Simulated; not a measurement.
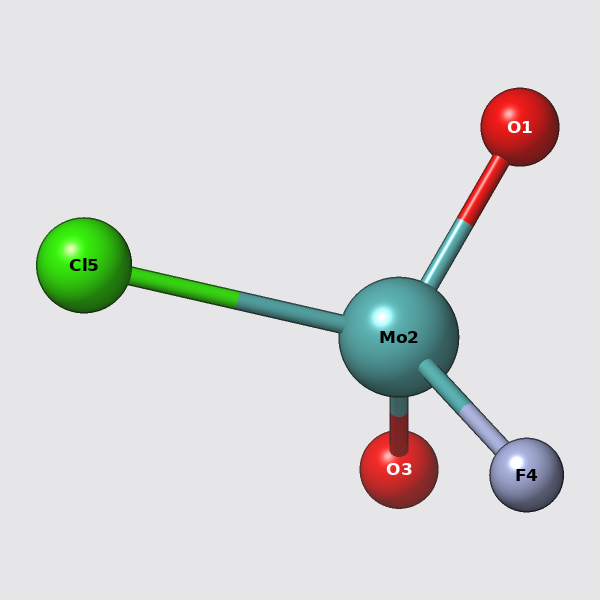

The species is neutral and a spin singlet. Computed geometry: PBE0-D4/def2-TZVP optimisation.

Which atoms are bonded, and how long are the bonds?

```tsv
bond	length (Å)
O1–Mo2	1.663
Mo2–O3	1.663
Mo2–F4	1.836
Mo2–Cl5	2.242
```

Timing: a run of the PBE0-D4/def2-TZVP relaxation behind this (5 atoms in its input) took 13 s of wall time on 4 threads of Arm Neoverse V1. The host was shared with other jobs. The program was a development build.
